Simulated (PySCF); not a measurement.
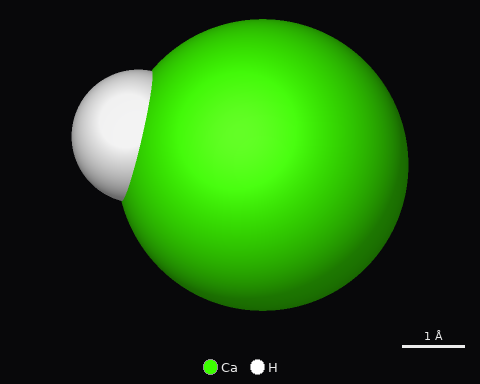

A diatomic species, drawn at its TPSS/def2-SVPD bond length. Charge −1, singlet. Program: PySCF 2.14.0; Ca def2-SVPD, H def2-SVPD; non-relativistic.

Give the equilibrium distance, the harmonic wavenumber and the dissociation energy to ground-configuration atoms with CCSD/def2-SVPD; PW91/def2-SVPD; SCS-MP2/def2-SVPD; TPSS/def2-SVPD.

The species is CaH⁻.

```json
{"level": "CCSD/def2-SVPD", "r_e (Å)": "2.146", "ω_e (cm⁻¹)": "1019", "D_e (eV)": "2.99"}
{"level": "PW91/def2-SVPD", "r_e (Å)": "2.078", "ω_e (cm⁻¹)": "1073", "D_e (eV)": "3.34"}
{"level": "SCS-MP2/def2-SVPD", "r_e (Å)": "2.144", "ω_e (cm⁻¹)": "1033", "D_e (eV)": "2.90"}
{"level": "TPSS/def2-SVPD", "r_e (Å)": "2.070", "ω_e (cm⁻¹)": "1115", "D_e (eV)": "3.28"}
```
